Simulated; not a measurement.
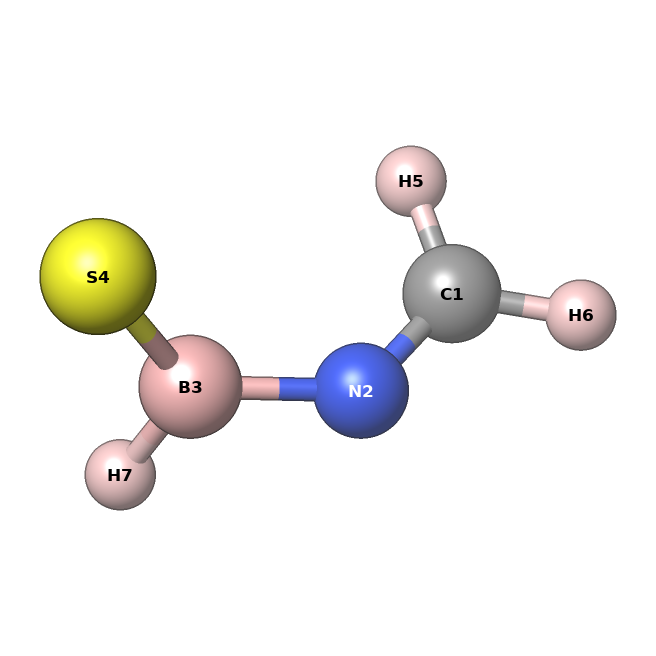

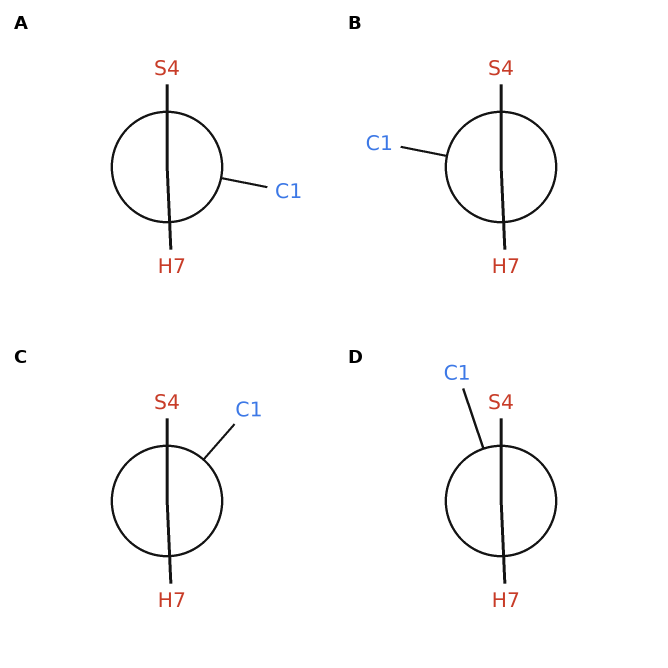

Depth is shown by fading: the farther an atom, the more it takes the colour of the background. Bonds that would overlap in a projection are set slightly apart. The species has charge −1 and is a spin singlet. The computed structure is the end point of a PBE0-D4/def2-TZVPD optimisation. No frequency run is at hand to confirm it as a minimum.

Question: Which Newman projection shows the view along B3–N2, with B3 in front?

Answer: B. The torsion angle S4–B3–N2–C1 is −79°, synclinal (gauche).

Time and hardware: a run of the PBE0-D4/def2-TZVPD calculation behind this (7 atoms in its input) took 51 s (wall time) on 2 threads of Arm Neoverse V2. The host was shared with other jobs. The program was a development build.
